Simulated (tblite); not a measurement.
Geometry relaxation of C₅H₁₀GeSi

System: C₅H₁₀GeSi.
Method: GFN2-xTB geometry optimisation, gas phase (tblite 0.8.0).

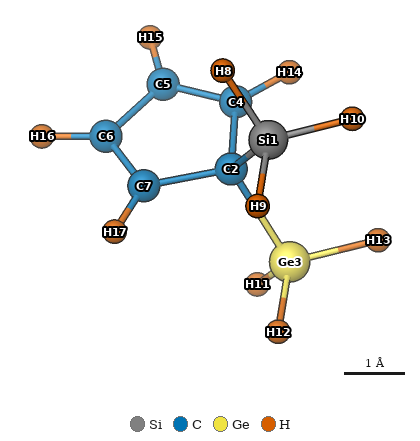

**Figure 1.** The starting structure (ball-and-stick view, seen at a tilt; atoms are numbered from 1 in the order of the input). Sticks mark near contacts.

**Input file**
```
{"job": {"xc": "GFN2-xTB", "basis": "xTB", "kind": "relax"}, "charge": 0, "multiplicity": 1}
Si     0.375400     1.692600    -1.018400
C      0.156300     0.094900    -0.086000
Ge     1.891000    -0.789700     0.180200
C     -0.806000    -0.812700    -0.769500
C     -1.841900    -1.068500     0.032600
C     -1.667400    -0.355800     1.275000
C     -0.520600     0.316400     1.230200
H     -0.940600     2.337400    -1.188300
H      1.257000     2.591300    -0.261400
H      0.952800     1.415700    -2.330700
H      1.670500    -2.110300     0.956200
H      2.817200     0.146600     0.981200
H      2.504600    -1.091000    -1.196600
H     -0.680500    -1.231500    -1.758000
H     -2.683300    -1.690200    -0.230200
H     -2.348400    -0.363300     2.128400
H     -0.143000     0.930300     2.045300
```

The first line tells a small driver script what to run in tblite; the rest is the geometry in Å.

Machine: 1 CPU thread, shared host.

Run as:
```bash
OMP_NUM_THREADS=1 python <driver script> task.json out
```

**The program's output**
```
step      E/eV     max force
  0    -528.04836    1.231
  1    -528.10263    0.893
  2    -528.12726    0.371
  3    -528.14792    0.261
  4    -528.15957    0.303
  5    -528.16701    0.240
  6    -528.17112    0.142
  7    -528.17347    0.118
  8    -528.17531    0.128
  9    -528.17643    0.127
 10    -528.17693    0.076
 11    -528.17720    0.039
 12    -528.17743    0.033
 13    -528.17763    0.036
 14    -528.17777    0.029
 15    -528.17788    0.022
 16    -528.17799    0.025
 17    -528.17809    0.022
 18    -528.17817    0.018
 19    -528.17824    0.019
 20    -528.17830    0.019
 21    -528.17836    0.019
 22    -528.17841    0.015
 23    -528.17844    0.014
 24    -528.17848    0.012
 25    -528.17851    0.019
 26    -528.17856    0.021
 27    -528.17861    0.019
 28    -528.17867    0.020
 29    -528.17873    0.026
 30    -528.17882    0.033
 31    -528.17891    0.028
 32    -528.17897    0.018
 33    -528.17902    0.016
 34    -528.17904    0.017
 35    -528.17906    0.015
 36    -528.17907    0.006
 37    -528.17907    0.006
 38    -528.17908    0.005
 39    -528.17908    0.006
 40    -528.17908    0.004
 41    -528.17908    0.003
```

**Trajectory as extended XYZ (Å, eV, eV/Å), 12 frames, from step=0 to step=41**
```
17
Properties=species:S:1:pos:R:3:forces:R:3 step=0 energy=-528.04836
Si    0.3754    1.6926   -1.0184   -0.1580   0.9070  -0.3390
C     0.1563    0.0949   -0.0860   -0.7530  -0.6660   0.6960
Ge    1.8910   -0.7897    0.1802    0.2590  -0.2720   0.1380
C    -0.8060   -0.8127   -0.7695    0.7490   0.1130  -0.2690
C    -1.8419   -1.0685    0.0326   -0.6610   0.0430   0.6010
C    -1.6674   -0.3558    1.2750   -1.0510  -0.6350   0.0930
C    -0.5206    0.3164    1.2302    1.0760   0.5190  -0.0780
H    -0.9406    2.3374   -1.1883    0.1600  -0.1230   0.0420
H     1.2570    2.5913   -0.2614   -0.0040  -0.0460  -0.0210
H     0.9528    1.4157   -2.3307    0.0670  -0.0280  -0.0960
H     1.6705   -2.1103    0.9562    0.1870   0.5050  -0.3040
H     2.8172    0.1466    0.9812   -0.2190  -0.4080  -0.2860
H     2.5046   -1.0910   -1.1966   -0.0650   0.0440   0.4810
H    -0.6805   -1.2315   -1.7580    0.1650   0.2180   0.0730
H    -2.6833   -1.6902   -0.2302   -0.0140   0.0380   0.1830
H    -2.3484   -0.3633    2.1284    0.1690  -0.1180  -0.4790
H    -0.1430    0.9303    2.0453    0.0930  -0.0900  -0.4360
17
Properties=species:S:1:pos:R:3:forces:R:3 step=3 energy=-528.14792
Si    0.3693    1.7196   -1.0283    0.0520  -0.2080   0.0560
C     0.1407    0.0809   -0.0670    0.1500   0.1520  -0.1500
Ge    1.8978   -0.7996    0.1855   -0.1720   0.1150  -0.0540
C    -0.7986   -0.8170   -0.7606    0.0740  -0.0770  -0.0890
C    -1.8540   -1.0632    0.0420   -0.1410  -0.0870  -0.0300
C    -1.6768   -0.3640    1.2733   -0.2160  -0.0910   0.0750
C    -0.5143    0.3128    1.2298    0.1740   0.0860   0.1070
H    -0.9387    2.3342   -1.1870   -0.1450   0.0580  -0.0110
H     1.2589    2.5912   -0.2612    0.0430   0.0390   0.0150
H     0.9565    1.4147   -2.3359    0.0150   0.0150  -0.0050
H     1.6825   -2.0835    0.9400    0.1230   0.0850  -0.0570
H     2.8059    0.1226    0.9652   -0.0200  -0.1940  -0.0960
H     2.5019   -1.0891   -1.1686    0.0300  -0.0130   0.2090
H    -0.6683   -1.2182   -1.7558    0.1300   0.1710   0.1110
H    -2.6886   -1.6900   -0.2193   -0.0900   0.0120   0.1340
H    -2.3499   -0.3711    2.1120   -0.1380  -0.0900  -0.0510
H    -0.1316    0.9316    2.0260    0.1310   0.0270  -0.1630
17
Properties=species:S:1:pos:R:3:forces:R:3 step=7 energy=-528.17347
Si    0.3683    1.7156   -1.0280   -0.0450   0.0820  -0.0190
C     0.1377    0.0860   -0.0699   -0.1120  -0.0020   0.0370
Ge    1.8780   -0.7897    0.1811    0.0190  -0.0400   0.0210
C    -0.7961   -0.8221   -0.7550   -0.0660   0.0260  -0.0420
C    -1.8600   -1.0660    0.0410    0.0130  -0.0110   0.0530
C    -1.6826   -0.3671    1.2754    0.0700   0.0290  -0.0070
C    -0.5116    0.3083    1.2326   -0.1110   0.0020   0.0050
H    -0.9490    2.3363   -1.1866    0.0410  -0.0320   0.0110
H     1.2625    2.5934   -0.2618   -0.0280  -0.0310  -0.0340
H     0.9596    1.4165   -2.3372   -0.0070   0.0110   0.0280
H     1.7017   -2.0689    0.9303    0.0160  -0.0520   0.0300
H     2.8048    0.0935    0.9512    0.0730   0.0170   0.0370
H     2.5089   -1.0919   -1.1386    0.0660  -0.0320  -0.0540
H    -0.6451   -1.1956   -1.7515    0.0480   0.0080  -0.0670
H    -2.7047   -1.6901   -0.1990    0.0110   0.0280   0.0430
H    -2.3718   -0.3863    2.1022   -0.0290  -0.0290  -0.0330
H    -0.1076    0.9401    2.0040    0.0420   0.0280  -0.0070
17
Properties=species:S:1:pos:R:3:forces:R:3 step=11 energy=-528.17720
Si    0.3644    1.7189   -1.0287   -0.0040  -0.0150   0.0030
C     0.1288    0.0887   -0.0698    0.0380  -0.0070  -0.0060
Ge    1.8766   -0.7912    0.1817    0.0250  -0.0090   0.0000
C    -0.8026   -0.8190   -0.7594    0.0200   0.0210  -0.0030
C    -1.8595   -1.0683    0.0440   -0.0120   0.0080  -0.0170
C    -1.6831   -0.3676    1.2773   -0.0120  -0.0020  -0.0020
C    -0.5172    0.3127    1.2337    0.0150   0.0170  -0.0190
H    -0.9499    2.3348   -1.1859   -0.0350   0.0140  -0.0040
H     1.2606    2.5913   -0.2654    0.0030   0.0110   0.0030
H     0.9591    1.4184   -2.3341   -0.0020   0.0040  -0.0050
H     1.7073   -2.0741    0.9330    0.0060  -0.0130   0.0070
H     2.8138    0.0895    0.9532    0.0120  -0.0150   0.0020
H     2.5183   -1.0966   -1.1389    0.0130  -0.0110   0.0100
H    -0.6364   -1.1895   -1.7571   -0.0260   0.0160   0.0130
H    -2.7078   -1.6880   -0.1891   -0.0100  -0.0150   0.0170
H    -2.3800   -0.3929    2.0969   -0.0100  -0.0120   0.0050
H    -0.0994    0.9448    1.9987   -0.0210   0.0080  -0.0030
17
Properties=species:S:1:pos:R:3:forces:R:3 step=14 energy=-528.17777
Si    0.3623    1.7193   -1.0288   -0.0110   0.0100   0.0010
C     0.1316    0.0885   -0.0699   -0.0070  -0.0070   0.0060
Ge    1.8811   -0.7941    0.1826   -0.0270   0.0110  -0.0030
C    -0.8029   -0.8162   -0.7600    0.0100  -0.0110   0.0070
C    -1.8604   -1.0670    0.0428    0.0050   0.0080   0.0030
C    -1.6838   -0.3673    1.2768    0.0100   0.0190  -0.0100
C    -0.5183    0.3151    1.2319    0.0110  -0.0190   0.0030
H    -0.9542    2.3359   -1.1861    0.0050  -0.0070   0.0020
H     1.2602    2.5922   -0.2660   -0.0110   0.0040  -0.0050
H     0.9586    1.4195   -2.3341   -0.0080   0.0060  -0.0010
H     1.7092   -2.0766    0.9342    0.0070  -0.0100   0.0040
H     2.8176    0.0866    0.9539    0.0150  -0.0120   0.0050
H     2.5223   -1.0992   -1.1379    0.0140  -0.0130   0.0050
H    -0.6383   -1.1862   -1.7574   -0.0160   0.0070  -0.0090
H    -2.7089   -1.6893   -0.1849    0.0110   0.0020  -0.0060
H    -2.3821   -0.3957    2.0958    0.0100   0.0040  -0.0040
H    -0.1010    0.9469    1.9972   -0.0180   0.0090   0.0020
17
Properties=species:S:1:pos:R:3:forces:R:3 step=18 energy=-528.17817
Si    0.3594    1.7203   -1.0287    0.0060  -0.0080   0.0000
C     0.1327    0.0881   -0.0698    0.0010   0.0090  -0.0060
Ge    1.8811   -0.7954    0.1832    0.0150  -0.0100   0.0040
C    -0.8018   -0.8166   -0.7598   -0.0040   0.0030  -0.0090
C    -1.8601   -1.0651    0.0422    0.0050  -0.0120   0.0010
C    -1.6835   -0.3648    1.2751    0.0000  -0.0150   0.0090
C    -0.5166    0.3143    1.2321   -0.0030   0.0120   0.0030
H    -0.9572    2.3353   -1.1856   -0.0050  -0.0050   0.0040
H     1.2573    2.5939   -0.2675   -0.0090   0.0070   0.0010
H     0.9561    1.4218   -2.3342   -0.0100   0.0050  -0.0020
H     1.7119   -2.0797    0.9355   -0.0010   0.0090  -0.0050
H     2.8230    0.0812    0.9552   -0.0030  -0.0130  -0.0020
H     2.5278   -1.1039   -1.1352   -0.0020  -0.0060   0.0120
H    -0.6430   -1.1824   -1.7596    0.0040  -0.0020  -0.0070
H    -2.7073   -1.6895   -0.1835    0.0000   0.0050  -0.0140
H    -2.3812   -0.3963    2.0940    0.0000   0.0160   0.0070
H    -0.1056    0.9505    1.9968    0.0070   0.0050   0.0040
17
Properties=species:S:1:pos:R:3:forces:R:3 step=22 energy=-528.17841
Si    0.3582    1.7204   -1.0287   -0.0050   0.0080  -0.0010
C     0.1336    0.0886   -0.0702    0.0060  -0.0080   0.0070
Ge    1.8824   -0.7972    0.1840   -0.0110   0.0050  -0.0020
C    -0.8014   -0.8161   -0.7610    0.0060   0.0060   0.0080
C    -1.8584   -1.0662    0.0423    0.0000   0.0030   0.0000
C    -1.6822   -0.3658    1.2757    0.0060   0.0030  -0.0020
C    -0.5163    0.3155    1.2322    0.0000  -0.0040  -0.0090
H    -0.9598    2.3332   -1.1844   -0.0040  -0.0060   0.0040
H     1.2535    2.5970   -0.2683   -0.0030   0.0070   0.0030
H     0.9522    1.4243   -2.3352   -0.0020   0.0010  -0.0090
H     1.7130   -2.0803    0.9355   -0.0100  -0.0090   0.0060
H     2.8259    0.0754    0.9561    0.0040   0.0030   0.0070
H     2.5310   -1.1083   -1.1314    0.0010  -0.0050  -0.0070
H    -0.6449   -1.1804   -1.7621    0.0080   0.0030   0.0110
H    -2.7063   -1.6886   -0.1863   -0.0020   0.0000  -0.0030
H    -2.3804   -0.3929    2.0946    0.0010   0.0010  -0.0010
H    -0.1072    0.9534    1.9971    0.0050  -0.0080  -0.0110
17
Properties=species:S:1:pos:R:3:forces:R:3 step=26 energy=-528.17856
Si    0.3568    1.7216   -1.0289    0.0020  -0.0050  -0.0010
C     0.1354    0.0886   -0.0700   -0.0030   0.0120  -0.0110
Ge    1.8823   -0.7985    0.1847    0.0160  -0.0120   0.0050
C    -0.8001   -0.8150   -0.7604    0.0010  -0.0100  -0.0060
C    -1.8574   -1.0662    0.0422   -0.0020   0.0060  -0.0050
C    -1.6810   -0.3660    1.2756   -0.0080   0.0090  -0.0040
C    -0.5155    0.3156    1.2310    0.0090  -0.0010   0.0110
H    -0.9633    2.3303   -1.1824   -0.0070  -0.0030   0.0030
H     1.2498    2.6008   -0.2682   -0.0060   0.0000  -0.0040
H     0.9485    1.4264   -2.3376   -0.0050   0.0040   0.0070
H     1.7108   -2.0823    0.9368   -0.0090   0.0060  -0.0020
H     2.8283    0.0718    0.9584   -0.0070  -0.0020  -0.0010
H     2.5330   -1.1126   -1.1302   -0.0070   0.0010   0.0030
H    -0.6434   -1.1784   -1.7613    0.0090  -0.0060  -0.0060
H    -2.7056   -1.6876   -0.1889    0.0050   0.0040   0.0050
H    -2.3794   -0.3903    2.0945    0.0020  -0.0050  -0.0030
H    -0.1061    0.9537    1.9948    0.0100   0.0040   0.0090
17
Properties=species:S:1:pos:R:3:forces:R:3 step=29 energy=-528.17873
Si    0.3548    1.7228   -1.0295   -0.0120  -0.0040   0.0070
C     0.1373    0.0896   -0.0709    0.0140  -0.0190   0.0100
Ge    1.8839   -0.8016    0.1862   -0.0120   0.0080  -0.0040
C    -0.7978   -0.8152   -0.7602    0.0090   0.0100  -0.0130
C    -1.8564   -1.0645    0.0412    0.0080   0.0060  -0.0060
C    -1.6801   -0.3641    1.2745    0.0110   0.0060  -0.0010
C    -0.5131    0.3152    1.2309    0.0040   0.0140  -0.0050
H    -0.9686    2.3258   -1.1793   -0.0020  -0.0010   0.0010
H     1.2443    2.6056   -0.2689   -0.0020  -0.0020  -0.0060
H     0.9432    1.4299   -2.3397    0.0010   0.0040   0.0030
H     1.7057   -2.0841    0.9384   -0.0060   0.0020   0.0000
H     2.8300    0.0673    0.9613   -0.0050  -0.0040  -0.0020
H     2.5340   -1.1177   -1.1285   -0.0040   0.0010   0.0060
H    -0.6397   -1.1773   -1.7612    0.0020  -0.0150  -0.0140
H    -2.7040   -1.6858   -0.1912   -0.0050   0.0000   0.0080
H    -2.3776   -0.3882    2.0937   -0.0070  -0.0060   0.0010
H    -0.1028    0.9543    1.9934    0.0050   0.0010   0.0160
17
Properties=species:S:1:pos:R:3:forces:R:3 step=33 energy=-528.17902
Si    0.3490    1.7236   -1.0290   -0.0030   0.0000   0.0000
C     0.1430    0.0887   -0.0710   -0.0040   0.0090  -0.0030
Ge    1.8846   -0.8059    0.1884   -0.0020   0.0000   0.0010
C    -0.7929   -0.8140   -0.7626   -0.0010   0.0020   0.0040
C    -1.8528   -1.0604    0.0383    0.0050  -0.0010   0.0030
C    -1.6767   -0.3598    1.2720    0.0050  -0.0080  -0.0020
C    -0.5082    0.3173    1.2302   -0.0040   0.0000  -0.0030
H    -0.9786    2.3181   -1.1740   -0.0050   0.0000   0.0000
H     1.2346    2.6128   -0.2716    0.0010  -0.0040  -0.0040
H     0.9345    1.4365   -2.3419    0.0020   0.0010   0.0060
H     1.6958   -2.0865    0.9411    0.0000   0.0020  -0.0010
H     2.8317    0.0591    0.9657    0.0010  -0.0020  -0.0010
H     2.5347   -1.1260   -1.1247    0.0010   0.0000   0.0010
H    -0.6328   -1.1786   -1.7632   -0.0040  -0.0020   0.0110
H    -2.7013   -1.6819   -0.1926    0.0060   0.0120   0.0040
H    -2.3754   -0.3859    2.0910    0.0060   0.0040  -0.0140
H    -0.0963    0.9549    1.9940   -0.0050  -0.0110  -0.0030
17
Properties=species:S:1:pos:R:3:forces:R:3 step=37 energy=-528.17907
Si    0.3475    1.7241   -1.0291   -0.0020   0.0050  -0.0020
C     0.1438    0.0894   -0.0714    0.0020  -0.0010   0.0000
Ge    1.8844   -0.8065    0.1888    0.0000   0.0020  -0.0010
C    -0.7918   -0.8135   -0.7627    0.0010  -0.0010   0.0000
C    -1.8516   -1.0599    0.0380    0.0000  -0.0020   0.0000
C    -1.6754   -0.3599    1.2714    0.0000   0.0020   0.0010
C    -0.5074    0.3176    1.2296    0.0020  -0.0010   0.0010
H    -0.9811    2.3167   -1.1730   -0.0030   0.0000   0.0000
H     1.2331    2.6135   -0.2725    0.0030   0.0000   0.0000
H     0.9333    1.4379   -2.3416    0.0030   0.0000  -0.0010
H     1.6940   -2.0866    0.9415   -0.0010   0.0000   0.0000
H     2.8322    0.0573    0.9664    0.0020   0.0000   0.0000
H     2.5350   -1.1276   -1.1238    0.0010   0.0000   0.0000
H    -0.6320   -1.1794   -1.7624    0.0000  -0.0020  -0.0020
H    -2.7006   -1.6800   -0.1925   -0.0040  -0.0020  -0.0020
H    -2.3747   -0.3850    2.0892   -0.0040   0.0010   0.0030
H    -0.0957    0.9538    1.9942    0.0010   0.0000   0.0040
17
Properties=species:S:1:pos:R:3:forces:R:3 step=41 energy=-528.17908
Si    0.3469    1.7247   -1.0293    0.0000  -0.0030   0.0010
C     0.1440    0.0896   -0.0716   -0.0010  -0.0010   0.0010
Ge    1.8846   -0.8064    0.1887    0.0010   0.0000   0.0000
C    -0.7916   -0.8137   -0.7627   -0.0010  -0.0010   0.0000
C    -1.8514   -1.0600    0.0380   -0.0010   0.0010   0.0000
C    -1.6753   -0.3598    1.2714   -0.0010   0.0000   0.0000
C    -0.5070    0.3175    1.2297   -0.0010   0.0000   0.0010
H    -0.9823    2.3165   -1.1729    0.0000   0.0000   0.0000
H     1.2332    2.6136   -0.2727    0.0000   0.0000  -0.0010
H     0.9336    1.4383   -2.3415    0.0000   0.0010   0.0000
H     1.6936   -2.0865    0.9415    0.0000   0.0010  -0.0010
H     2.8326    0.0570    0.9666    0.0010   0.0000   0.0000
H     2.5354   -1.1279   -1.1236    0.0010   0.0000   0.0000
H    -0.6318   -1.1799   -1.7624    0.0000   0.0000   0.0010
H    -2.7009   -1.6796   -0.1927    0.0010   0.0000   0.0000
H    -2.3750   -0.3845    2.0890    0.0010   0.0010   0.0000
H    -0.0954    0.9533    1.9947    0.0010  -0.0010   0.0000
```

**Summary**

```json
{"quantity": "outcome", "value": "converged"}
{"quantity": "total energy", "value": "−528.1791 eV"}
{"quantity": "peak memory", "value": "0.18 GiB"}
```

The GFN2-xTB geometry optimisation behind this (17 atoms in its input) needed 0.27 s (wall time) on one thread of Arm Neoverse V2. The machine was shared, so the time is rough.
